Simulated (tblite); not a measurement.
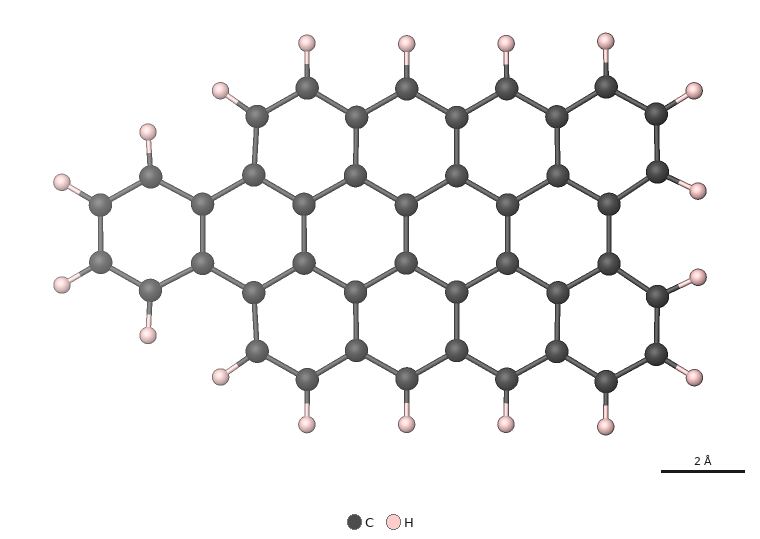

Figure 1. The starting structure (ball-and-stick view, seen on its broad side). Bond lengths as drawn: C–C 1.38 to 1.44 Å and C–H 1.08 to 1.10 Å.

**Geometry relaxation of C42H18**

C42H18, computed with GFN2-xTB geometry optimisation, gas phase (tblite 0.8.0).

## Input file
```
{"job": {"kind": "relax", "xc": "GFN2-xTB", "basis": "xTB"}, "charge": 0, "multiplicity": 1}
C      7.500000    -0.965600    -0.422500
C      7.526600     0.395500    -0.663200
C      6.339900     1.107600    -0.685000
C      5.059600     0.512300    -0.489500
C      5.023600    -0.892200    -0.237100
C      6.262300    -1.589100    -0.220400
C      3.764900    -1.542800    -0.033400
C      3.649500    -2.930200     0.218800
C      2.420100    -3.560200     0.420100
C      1.238800    -2.820100     0.387000
C      0.007300    -3.450700     0.587700
C     -1.188100    -2.727300     0.558700
C     -2.414700    -3.365000     0.769300
C     -3.612000    -2.654000     0.733300
C     -4.825000    -3.318500     0.945400
C     -6.022600    -2.626700     0.925600
C     -6.016700    -1.251300     0.684200
C     -4.822300    -0.527200     0.463900
C     -4.785800     0.890500     0.222300
C     -5.938500     1.708400     0.172300
C     -5.876900     3.082900    -0.069300
C     -4.644400     3.684700    -0.270800
C     -3.468200     2.927300    -0.225000
C     -2.238800     3.537900    -0.435900
C     -1.043500     2.812600    -0.400800
C      0.179600     3.441200    -0.603600
C      1.384000     2.721800    -0.576300
C      2.594000     3.368300    -0.780100
C      3.789500     2.650700    -0.753500
C      3.837500     1.256100    -0.512600
C      2.600000     0.598200    -0.307500
C      1.371100     1.331700    -0.336300
C      0.128100     0.687100    -0.131000
C     -1.080100     1.422300    -0.157300
C     -2.328100     0.783900     0.043200
C     -3.533500     1.528700     0.009900
C     -2.365600    -0.603700     0.282800
C     -3.604200    -1.252700     0.492900
C     -1.151800    -1.342700     0.318300
C      0.088900    -0.692000     0.112000
C      1.302300    -1.434400     0.146600
C      2.566800    -0.799200    -0.061200
H      8.419100    -1.541300    -0.397000
H      8.479300     0.900000    -0.819100
H      6.425000     2.176500    -0.873600
H      6.303200    -2.657100    -0.040700
H      4.521600    -3.576600     0.259000
H      2.398500    -4.627200     0.607900
H     -0.017800    -4.521500     0.776200
H     -2.427200    -4.437800     0.951700
H     -4.842100    -4.402400     1.133600
H     -6.953300    -3.148000     1.081900
H     -6.985000    -0.760300     0.674300
H     -6.935600     1.287200     0.315800
H     -6.784600     3.670600    -0.099900
H     -4.607700     4.757100    -0.456400
H     -2.190900     4.608600    -0.623100
H      0.214500     4.522200    -0.792800
H      2.630900     4.438100    -0.963900
H      4.692300     3.228800    -0.921900
```

The first line tells a small driver script what to run in tblite; the rest is the geometry in Å.

Hardware: 2 CPU threads, shared host.

Command:
```bash
OMP_NUM_THREADS=2 python <driver script> task.json out
```

## The program's output
```
step      E/eV     max force
  0   -2701.42464    2.442
  1   -2701.65557    0.899
  2   -2701.70172    0.291
  3   -2701.71604    0.207
  4   -2701.73448    0.218
  5   -2701.74748    0.174
  6   -2701.76322    0.174
  7   -2701.77286    0.147
  8   -2701.77928    0.111
  9   -2701.78361    0.114
 10   -2701.78712    0.103
 11   -2701.78968    0.067
 12   -2701.79142    0.058
 13   -2701.79249    0.050
 14   -2701.79304    0.032
 15   -2701.79332    0.022
 16   -2701.79354    0.022
 17   -2701.79376    0.025
 18   -2701.79393    0.021
 19   -2701.79402    0.015
```

## Trajectory as extended XYZ (Å, eV, eV/Å), 3 of the 20 frames kept, from step=0 to step=19
```
60
Properties=species:S:1:pos:R:3:forces:R:3 step=0 energy=-2701.42464
C     7.5000   -0.9656   -0.4225   -1.2090  -0.7970   0.1920
C     7.5266    0.3955   -0.6632   -0.3880   0.6320  -0.0090
C     6.3399    1.1076   -0.6850   -0.0520   0.0750  -0.0670
C     5.0596    0.5123   -0.4895    0.8280  -0.0930   0.0660
C     5.0236   -0.8922   -0.2371    0.7470   0.0100  -0.1650
C     6.2623   -1.5891   -0.2204    0.6930   0.3180  -0.0760
C     3.7649   -1.5428   -0.0334   -0.1830  -0.3600   0.1540
C     3.6495   -2.9302    0.2188   -1.0180  -1.1300   0.2330
C     2.4201   -3.5602    0.4201    2.2620   0.4610  -0.2270
C     1.2388   -2.8201    0.3870   -0.9490  -0.6510   0.1710
C     0.0073   -3.4507    0.5877    0.4200   0.0030  -0.0020
C    -1.1881   -2.7273    0.5587   -0.1530  -0.9700   0.1970
C    -2.4147   -3.3650    0.7693    0.1620  -0.0870  -0.0580
C    -3.6120   -2.6540    0.7333    0.1680  -0.2960   0.0860
C    -4.8250   -3.3185    0.9454   -1.1400  -0.4880   0.1880
C    -6.0226   -2.6267    0.9256    0.8260   0.0570  -0.1380
C    -6.0167   -1.2513    0.6842    0.3100   0.3690  -0.0820
C    -4.8223   -0.5272    0.4639   -0.8720  -0.8680   0.2400
C    -4.7858    0.8905    0.2223   -0.7410   1.0900  -0.1770
C    -5.9385    1.7084    0.1723    0.1070  -0.4670   0.0520
C    -5.8769    3.0829   -0.0693    0.8460  -0.0810  -0.0560
C    -4.6444    3.6847   -0.2708   -1.2570   0.2110   0.1140
C    -3.4682    2.9273   -0.2250    0.0470   0.2140  -0.1520
C    -2.2388    3.5379   -0.4359    0.3320   0.2240  -0.0090
C    -1.0435    2.8126   -0.4008   -0.3500   0.6760  -0.0920
C     0.1796    3.4412   -0.6036    0.8110   0.3060  -0.1310
C     1.3840    2.7218   -0.5763   -1.3190   0.5650   0.0270
C     2.5940    3.3683   -0.7801    2.4090  -0.3740  -0.1330
C     3.7895    2.6507   -0.7535   -0.9020   1.0290  -0.0670
C     3.8375    1.2561   -0.5126   -0.3220   0.3140  -0.1140
C     2.6000    0.5982   -0.3075   -0.2860   0.4360  -0.0090
C     1.3711    1.3317   -0.3363    0.3000  -0.6760   0.0770
C     0.1281    0.6871   -0.1310    0.0430   0.6740  -0.0690
C    -1.0801    1.4223   -0.1573   -0.1310  -0.5810   0.0490
C    -2.3281    0.7839    0.0432    0.0970   0.6210  -0.0930
C    -3.5335    1.5287    0.0099    0.1380  -0.4520   0.1440
C    -2.3656   -0.6037    0.2828    0.2300  -0.7040   0.1210
C    -3.6042   -1.2527    0.4929    0.1530   0.2040  -0.0680
C    -1.1518   -1.3427    0.3183   -0.1890   1.0080  -0.1670
C     0.0889   -0.6920    0.1120    0.2980  -0.9400   0.1230
C     1.3023   -1.4344    0.1466    0.0510   0.8220  -0.1620
C     2.5668   -0.7992   -0.0612   -0.4770  -0.2020   0.0320
H     8.4191   -1.5413   -0.3970   -0.2270   0.0410   0.0100
H     8.4793    0.9000   -0.8191   -0.3190  -0.0550   0.0210
H     6.4250    2.1765   -0.8736   -0.1950  -0.2840   0.0620
H     6.3032   -2.6571   -0.0407   -0.2270   0.1600  -0.0040
H     4.5216   -3.5766    0.2590   -0.0850   0.3120  -0.0390
H     2.3985   -4.6272    0.6079   -0.0540   0.1630  -0.0310
H    -0.0178   -4.5215    0.7762    0.0050   0.2400  -0.0510
H    -2.4272   -4.4378    0.9517   -0.0350   0.2680  -0.0320
H    -4.8421   -4.4024    1.1336    0.1570   0.5980  -0.1160
H    -6.9533   -3.1480    1.0819   -0.0380   0.0470   0.0170
H    -6.9850   -0.7603    0.6743    0.2900   0.0710  -0.0300
H    -6.9356    1.2872    0.3158    0.4450  -0.0050  -0.0140
H    -6.7846    3.6706   -0.0999    0.0730  -0.0920   0.0040
H    -4.6077    4.7571   -0.4564    0.1430  -0.2870   0.0330
H    -2.1909    4.6086   -0.6231   -0.0670  -0.2340   0.0410
H     0.2145    4.5222   -0.7928   -0.0400  -0.5400   0.0980
H     2.6309    4.4381   -0.9639   -0.0900  -0.2200   0.0370
H     4.6923    3.2288   -0.9219   -0.0770  -0.2830   0.0500
60
Properties=species:S:1:pos:R:3:forces:R:3 step=10 energy=-2701.78712
C     7.4279   -0.9710   -0.4168    0.0180   0.0280  -0.0170
C     7.4634    0.4057   -0.6555    0.0020  -0.0150   0.0120
C     6.2984    1.1226   -0.6847   -0.0070  -0.0370  -0.0150
C     5.0426    0.5104   -0.4842    0.0050  -0.0200   0.0390
C     5.0067   -0.8908   -0.2390    0.0050   0.0020  -0.0310
C     6.2283   -1.5974   -0.2163   -0.0020   0.0310   0.0120
C     3.7509   -1.5483   -0.0293    0.0040   0.0150   0.0170
C     3.6665   -2.9464    0.2191   -0.0910   0.0240  -0.0080
C     2.4751   -3.5623    0.4178    0.0080   0.0020   0.0030
C     1.2508   -2.8397    0.3896   -0.0030  -0.0510   0.0010
C     0.0323   -3.4642    0.5911   -0.0040  -0.0110  -0.0020
C    -1.1790   -2.7523    0.5621    0.0090  -0.0410   0.0170
C    -2.4084   -3.3772    0.7667   -0.0170   0.0080  -0.0050
C    -3.6084   -2.6657    0.7372   -0.0230  -0.0110   0.0150
C    -4.8444   -3.3187    0.9469   -0.0120   0.0260  -0.0020
C    -6.0132   -2.6093    0.9168    0.0180   0.0380  -0.0110
C    -6.0020   -1.2313    0.6780    0.0460   0.0010   0.0070
C    -4.8193   -0.5356    0.4664    0.0160   0.0060   0.0020
C    -4.7825    0.9008    0.2177    0.0160  -0.0070  -0.0120
C    -5.9272    1.6847    0.1719    0.0420   0.0020   0.0040
C    -5.8676    3.0611   -0.0676    0.0170  -0.0310   0.0010
C    -4.6650    3.6804   -0.2680   -0.0170  -0.0180   0.0200
C    -3.4644    2.9354   -0.2325   -0.0380   0.0030  -0.0290
C    -2.2311    3.5546   -0.4376   -0.0220  -0.0110   0.0170
C    -1.0365    2.8365   -0.4071    0.0160   0.0490  -0.0040
C     0.2086    3.4551   -0.6094    0.0130   0.0130  -0.0040
C     1.3932    2.7400   -0.5786    0.0090   0.0460  -0.0050
C     2.6520    3.3684   -0.7844    0.0120   0.0010  -0.0040
C     3.8100    2.6635   -0.7555   -0.0990  -0.0190   0.0210
C     3.8228    1.2613   -0.5149    0.0010  -0.0120  -0.0190
C     2.5911    0.6056   -0.3072   -0.0230   0.0200   0.0090
C     1.3723    1.3341   -0.3359    0.0210   0.0480  -0.0210
C     0.1320    0.6961   -0.1314    0.0150   0.0250   0.0080
C    -1.0766    1.4292   -0.1616    0.0120   0.0260  -0.0180
C    -2.3176    0.7917    0.0440   -0.0070   0.0250  -0.0040
C    -3.5213    1.5296    0.0104   -0.0180   0.0140   0.0220
C    -2.3530   -0.6139    0.2880   -0.0230  -0.0270   0.0030
C    -3.5923   -1.2586    0.4956   -0.0280  -0.0200  -0.0090
C    -1.1470   -1.3445    0.3184   -0.0020  -0.0230   0.0050
C     0.0962   -0.7040    0.1117    0.0170  -0.0360   0.0050
C     1.3010   -1.4352    0.1437    0.0320  -0.0470   0.0080
C     2.5548   -0.8013   -0.0627   -0.0140   0.0040  -0.0080
H     8.3500   -1.5347   -0.3939   -0.0370   0.0030   0.0030
H     8.4122    0.8990   -0.8145   -0.0350  -0.0060   0.0050
H     6.3598    2.1831   -0.8718   -0.0100  -0.0380   0.0100
H     6.2367   -2.6607   -0.0341   -0.0160   0.0430  -0.0090
H     4.5679   -3.5389    0.2496   -0.0700   0.0140   0.0050
H     2.4312   -4.6260    0.6039    0.0100  -0.0070   0.0020
H     0.0017   -4.5294    0.7757    0.0200   0.0100  -0.0010
H    -2.4405   -4.4421    0.9536    0.0370   0.0190  -0.0090
H    -4.8414   -4.3848    1.1312   -0.0190   0.0560  -0.0100
H    -6.9605   -3.1079    1.0776    0.0630   0.0350  -0.0120
H    -6.9515   -0.7162    0.6659    0.0680  -0.0280  -0.0060
H    -6.9014    1.2436    0.3236    0.0640   0.0170  -0.0080
H    -6.7870    3.6319   -0.0926    0.0550  -0.0420   0.0000
H    -4.6081    4.7448   -0.4530   -0.0210  -0.0520   0.0080
H    -2.2099    4.6204   -0.6216    0.0430  -0.0270   0.0000
H     0.2325    4.5205   -0.7935    0.0200  -0.0090  -0.0020
H     2.6616    4.4333   -0.9674    0.0140   0.0100  -0.0040
H     4.7406    3.1861   -0.9180   -0.0870  -0.0130   0.0080
60
Properties=species:S:1:pos:R:3:forces:R:3 step=19 energy=-2701.79402
C     7.4215   -0.9701   -0.4169   -0.0050  -0.0010   0.0000
C     7.4567    0.4056   -0.6546   -0.0020  -0.0010   0.0000
C     6.2907    1.1200   -0.6848   -0.0080  -0.0010  -0.0020
C     5.0357    0.5097   -0.4823   -0.0030  -0.0010   0.0070
C     5.0001   -0.8903   -0.2392   -0.0060   0.0020  -0.0070
C     6.2213   -1.5948   -0.2156   -0.0030   0.0050   0.0040
C     3.7446   -1.5463   -0.0283   -0.0010   0.0020   0.0010
C     3.6577   -2.9435    0.2186   -0.0010   0.0010   0.0000
C     2.4713   -3.5656    0.4182    0.0040  -0.0030   0.0010
C     1.2476   -2.8453    0.3898    0.0060   0.0030   0.0000
C     0.0310   -3.4705    0.5924    0.0050   0.0060  -0.0050
C    -1.1775   -2.7557    0.5636    0.0000  -0.0040   0.0020
C    -2.4066   -3.3794    0.7668    0.0000  -0.0040   0.0030
C    -3.6050   -2.6668    0.7382    0.0000   0.0000  -0.0010
C    -4.8424   -3.3143    0.9467   -0.0010   0.0010  -0.0040
C    -6.0068   -2.6003    0.9148   -0.0050  -0.0010   0.0050
C    -5.9915   -1.2248    0.6773    0.0080  -0.0030  -0.0020
C    -4.8080   -0.5346    0.4657    0.0020  -0.0020   0.0010
C    -4.7714    0.8989    0.2169    0.0030   0.0000  -0.0030
C    -5.9173    1.6778    0.1725    0.0080   0.0010   0.0040
C    -5.8623    3.0521   -0.0661   -0.0050   0.0030  -0.0050
C    -4.6636    3.6763   -0.2669    0.0000  -0.0010   0.0020
C    -3.4618    2.9358   -0.2344   -0.0010   0.0000   0.0000
C    -2.2294    3.5562   -0.4369    0.0000   0.0030  -0.0020
C    -1.0347    2.8402   -0.4073    0.0020   0.0050  -0.0010
C     0.2080    3.4622   -0.6104    0.0090  -0.0070  -0.0010
C     1.3903    2.7459   -0.5799    0.0080  -0.0050   0.0020
C     2.6485    3.3721   -0.7852    0.0080   0.0010  -0.0020
C     3.8009    2.6611   -0.7537   -0.0040   0.0000   0.0010
C     3.8162    1.2599   -0.5148    0.0000  -0.0010  -0.0030
C     2.5848    0.6065   -0.3067    0.0040  -0.0010   0.0030
C     1.3701    1.3395   -0.3373    0.0090  -0.0060  -0.0030
C     0.1333    0.6971   -0.1309    0.0030   0.0020   0.0000
C    -1.0732    1.4319   -0.1630    0.0020   0.0020   0.0010
C    -2.3121    0.7921    0.0432    0.0000   0.0030  -0.0030
C    -3.5143    1.5307    0.0103    0.0020   0.0010   0.0030
C    -2.3479   -0.6150    0.2871   -0.0030   0.0000   0.0020
C    -3.5856   -1.2607    0.4948    0.0000   0.0000   0.0010
C    -1.1439   -1.3473    0.3192   -0.0030   0.0000  -0.0010
C     0.0976   -0.7052    0.1124    0.0020  -0.0040  -0.0020
C     1.2992   -1.4401    0.1444    0.0080   0.0040   0.0020
C     2.5489   -0.8008   -0.0625    0.0040   0.0030  -0.0040
H     8.3401   -1.5375   -0.3925    0.0030   0.0020  -0.0010
H     8.4025    0.9022   -0.8140   -0.0010  -0.0040   0.0020
H     6.3498    2.1800   -0.8706    0.0000  -0.0020   0.0000
H     6.2262   -2.6572   -0.0341    0.0010   0.0030  -0.0020
H     4.5576   -3.5356    0.2502   -0.0050  -0.0050   0.0010
H     2.4362   -4.6295    0.6043   -0.0130  -0.0050   0.0010
H     0.0051   -4.5356    0.7769   -0.0070   0.0090   0.0000
H    -2.4328   -4.4439    0.9522    0.0010  -0.0060   0.0000
H    -4.8479   -4.3790    1.1300    0.0010   0.0040   0.0000
H    -6.9537   -3.0953    1.0745   -0.0080  -0.0010  -0.0010
H    -6.9381   -0.7086    0.6628    0.0120  -0.0020  -0.0010
H    -6.8884    1.2346    0.3242    0.0090  -0.0010  -0.0010
H    -6.7820    3.6182   -0.0911   -0.0090   0.0020   0.0010
H    -4.6144    4.7395   -0.4521    0.0000  -0.0050   0.0000
H    -2.2011    4.6207   -0.6220    0.0000   0.0050   0.0000
H     0.2370    4.5271   -0.7952   -0.0100  -0.0070   0.0020
H     2.6679    4.4368   -0.9688   -0.0130   0.0060  -0.0010
H     4.7292    3.1838   -0.9162   -0.0060   0.0040   0.0010
```

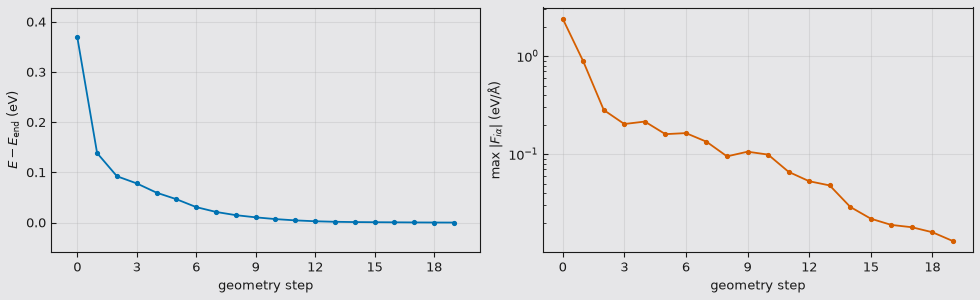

Figure 2. Progress of the relaxation, step by step (steps are counted from 0).

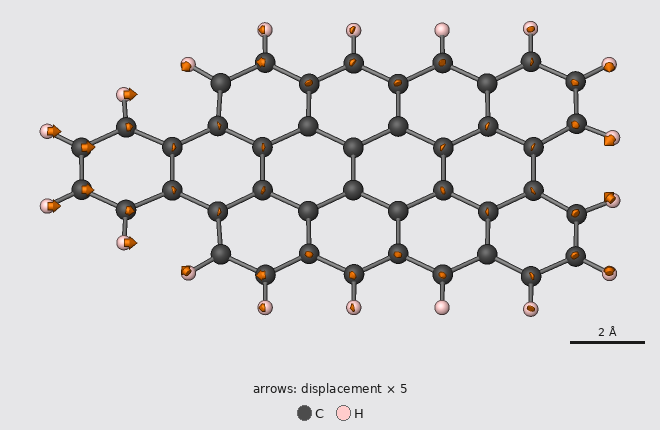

Figure 3. The starting structure with the displacements as orange arrows, magnified 5 times (ball-and-stick view, seen at a tilt). The two geometries are laid on each other by the best rigid fit. Over 19 geometry steps the energy falls by 0.369 eV. Largest force component: 2.4 eV/Å at the start, 0.013 eV/Å at the end. The largest moves after the best rigid fit, 0.079 Å, are those of C1 and H43. Largest moves by element: H 0.079 Å, C 0.079 Å. Distances before and after: C8–C9 1.396 → 1.354 Å, C28–C29 1.395 → 1.354 Å, C27–C28 1.387 → 1.420 Å, C1–C6 1.401 → 1.368 Å. Among the angles that change: C9–C8–H47 115.7° → 118.3°, C1–C6–H46 115.4° → 118.1°, C27–C28–H59 120.9° → 118.4°. (Atoms are counted from 1 in the order of the input.)

## Key numbers

```tsv
quantity	value
outcome	converged
total energy	−2701.7940 eV
HOMO	−9.13 eV
LUMO	−8.43 eV
point group	C2v
dipole moment	0.08 D
wall time	2.1 s (CPU time 2.8 s)
peak memory	0.18 GiB
```

Hardware used: 2 threads of Arm Neoverse N1. The machine was shared with other jobs.
